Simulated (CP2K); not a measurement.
# SiPH5O2 (SMILES O[SiH2]OP) at GFN2-xTB

Aim: the energy difference between two shapes of SiPH5O2 at GFN2-xTB, from 2 runs. 

The results are computed with CP2K 2026.2.

2 further runs of the same task are left out: 2 set aside as unsound or not needed.

## Step 1: Starting point

SiPH5O2: 9 atoms, total charge 0, spin state singlet. SMILES: `O[SiH2]OP`. Geometry: relaxed at PBE0-D4/def2-TZVP. This is one conformer, not always the lowest.

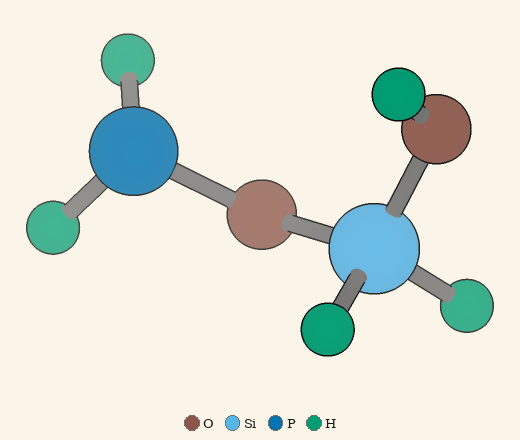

Viewed from a chosen angle; oxygen brown, silicon blue, phosphorus blue, hydrogen teal.

## Step 2: The energy at GFN2-xTB

The input, molecule.xyz:

```xyz
9

O     -0.307900     1.144300    -1.642900
Si     0.817700     0.562000    -0.606400
O      0.302400    -0.778100     0.201800
P     -0.942200    -0.834900     1.277600
H     -0.998700     1.706900    -1.290600
H      1.170600     1.605300     0.391300
H      1.964500     0.123500    -1.421100
H     -0.305900    -1.590900     2.302600
H     -1.612000    -1.984300     0.770600
```

The input, calc.inp:

```
&GLOBAL
   PROJECT_NAME calc
   RUN_TYPE ENERGY
   PRINT_LEVEL MEDIUM
&END GLOBAL
&FORCE_EVAL
   METHOD QS
   &DFT
      &QS
         METHOD XTB
         EPS_DEFAULT 1.0E-10
         &XTB
            GFN_TYPE TBLITE
            &TBLITE
               METHOD GFN2
            &END TBLITE
            CHECK_ATOMIC_CHARGES F
         &END XTB
      &END QS
      &POISSON
         PERIODIC NONE
         POISSON_SOLVER ANALYTIC
      &END POISSON
      ! self-consistent field
      &SCF
         SCF_GUESS ATOMIC
         EPS_SCF 1.0E-07
         MAX_SCF 150
         ADDED_MOS 2
         &DIAGONALIZATION
            ALGORITHM STANDARD
         &END DIAGONALIZATION
         &MIXING
            METHOD DIRECT_P_MIXING
            ALPHA 0.4
         &END MIXING
         &SMEAR ON
            METHOD FERMI_DIRAC
            ELECTRONIC_TEMPERATURE [K] 300
         &END SMEAR
      &END SCF
      ! extra output
      &PRINT
         &MOMENTS
            PERIODIC F
            REFERENCE COM
            MAX_MOMENT 1
         &END MOMENTS
         &MO ON
            ENERGIES T
            OCCUPATION_NUMBERS T
            NDIGITS 6
            &EACH
               QS_SCF 0
            &END EACH
            ADD_LAST NUMERIC
         &END MO
         &HIRSHFELD OFF
         &END HIRSHFELD
      &END PRINT
   &END DFT
   &SUBSYS
      &CELL
         ABC 11.6 11.7 11.9
         PERIODIC NONE
      &END CELL
      &TOPOLOGY
         COORD_FILE_NAME molecule.xyz
         COORD_FILE_FORMAT XYZ
         &CENTER_COORDINATES
         &END CENTER_COORDINATES
      &END TOPOLOGY
   &END SUBSYS
&END FORCE_EVAL
```

Run with:

```bash
OMP_NUM_THREADS=1 cp2k.psmp -i calc.inp > calc.out 2>&1
```

Output, shortened:

```text
CP2K| version string:                                       CP2K version 2026.2
[...]
 GLOBAL| Method name                                                        CP2K
[...]
 GLOBAL| Run type                                                         ENERGY
[...]
                             - Atoms:                                          9
[...]
                             - Spherical basis functions:                     31
[...]
 Number of electrons:                                                         26
[...]
  *** SCF run converged in    17 steps ***
[...]
  Fermi energy:                                                -0.23406808556130
[...]
 TB_DIPOLE| Moment [Debye]         -0.68566539       1.64272593       0.65227646
 TB_DIPOLE| Derivative [a.u.]       0.00000000       0.00000000       0.00000000
[...]
 ENERGY| Total FORCE_EVAL ( QS ) energy [hartree]            -15.044582731937322
[...]
```

Wall time 0.86 s (1 thread of Intel Xeon 6975P-C (Granite Rapids), shared host); peak memory 0.19 GiB.

## Step 3: The distorted shape at the same level

The input, molecule.xyz:

```xyz
9

O     -0.102904     1.179453    -1.579574
Si     0.855382     0.601627    -0.755685
O      0.081315    -0.903710     0.172895
P     -1.089487    -0.828069     1.421217
H     -1.044760     1.691540    -1.265157
H      1.196663     1.495193     0.535521
H      1.929768     0.190018    -1.396901
H     -0.272105    -1.485823     2.245078
H     -1.800964    -2.050836     0.755661
```

The input, job.inp:

```
&GLOBAL
   PROJECT job
   RUN_TYPE ENERGY
   PRINT_LEVEL MEDIUM
&END GLOBAL
&FORCE_EVAL
   METHOD QS
   &DFT
      &QS
         METHOD XTB
         EPS_DEFAULT 1.0E-10
         &XTB
            GFN_TYPE TBLITE
            &TBLITE
               METHOD GFN2
            &END TBLITE
            CHECK_ATOMIC_CHARGES F
         &END XTB
      &END QS
      &POISSON
         PERIODIC NONE
         POISSON_SOLVER ANALYTIC
      &END POISSON
      &SCF
         SCF_GUESS ATOMIC
         EPS_SCF 1.0E-07
         MAX_SCF 150
         ADDED_MOS 2
         &DIAGONALIZATION
            ALGORITHM STANDARD
         &END DIAGONALIZATION
         &MIXING
            METHOD DIRECT_P_MIXING
            ALPHA 0.4
         &END MIXING
         &SMEAR ON
            METHOD FERMI_DIRAC
            ELECTRONIC_TEMPERATURE [K] 300
         &END SMEAR
      &END SCF
      &PRINT
         &MOMENTS
            PERIODIC F
            REFERENCE COM
            MAX_MOMENT 1
         &END MOMENTS
         &MO ON
            ENERGIES T
            OCCUPATION_NUMBERS T
            NDIGITS 6
            &EACH
               QS_SCF 0
            &END EACH
            ADD_LAST NUMERIC
         &END MO
         &HIRSHFELD OFF
         &END HIRSHFELD
      &END PRINT
   &END DFT
   &SUBSYS
      &CELL
         ABC 11.7 11.7 11.8
         PERIODIC NONE
      &END CELL
      &TOPOLOGY
         COORD_FILE_NAME molecule.xyz
         COORD_FILE_FORMAT XYZ
         &CENTER_COORDINATES
         &END CENTER_COORDINATES
      &END TOPOLOGY
   &END SUBSYS
&END FORCE_EVAL
```

Run with:

```bash
OMP_NUM_THREADS=1 cp2k.psmp job.inp > job.out
```

Output, shortened:

```text
CP2K| version string:                                       CP2K version 2026.2
[...]
 GLOBAL| Method name                                                        CP2K
[...]
 GLOBAL| Run type                                                         ENERGY
[...]
                             - Atoms:                                          9
[...]
                             - Spherical basis functions:                     31
[...]
 Number of electrons:                                                         26
[...]
  *** SCF run converged in    21 steps ***
[...]
  Fermi energy:                                                -0.24150706548012
[...]
 TB_DIPOLE| Moment [Debye]         -0.64180805       3.14829201      -1.06757172
 TB_DIPOLE| Derivative [a.u.]       0.00000000       0.00000000       0.00000000
[...]
 ENERGY| Total FORCE_EVAL ( QS ) energy [hartree]            -14.929337277247097
[...]
```

Wall time 0.9 s (1 thread of Intel Xeon 6975P-C (Granite Rapids), shared host); peak memory 0.19 GiB.

## Step 4: Summary of results

Level: GFN2-xTB.

| quantity | value |
| --- | --- |
| first shape: total energy | -15.04458 Eh |
| first shape: dipole moment (from atomic charges alone) | 1.90 D |
| first shape: HOMO energy | -10.73 eV |
| first shape: LUMO energy | -5.47 eV |
| first shape: HOMO–LUMO gap | 5.26 eV |
| distorted shape: total energy | -14.92934 Eh |
| distorted shape: dipole moment (from atomic charges alone) | 3.39 D |
| distorted shape: HOMO energy | -10.16 eV |
| distorted shape: LUMO energy | -5.68 eV |
| distorted shape: HOMO–LUMO gap | 4.48 eV |
| energy change with the atoms displaced | 3.136 eV |

With the atoms displaced the energy rises by 3.14 eV (303 kJ/mol). The first shape isn't relaxed at this level, so the change isn't measured from a minimum. The dipole (first shape) comes from point charges on the atoms alone, without atomic dipoles, so it is partial. The dipole (distorted shape) comes from point charges on the atoms alone, without atomic dipoles, so it is partial.
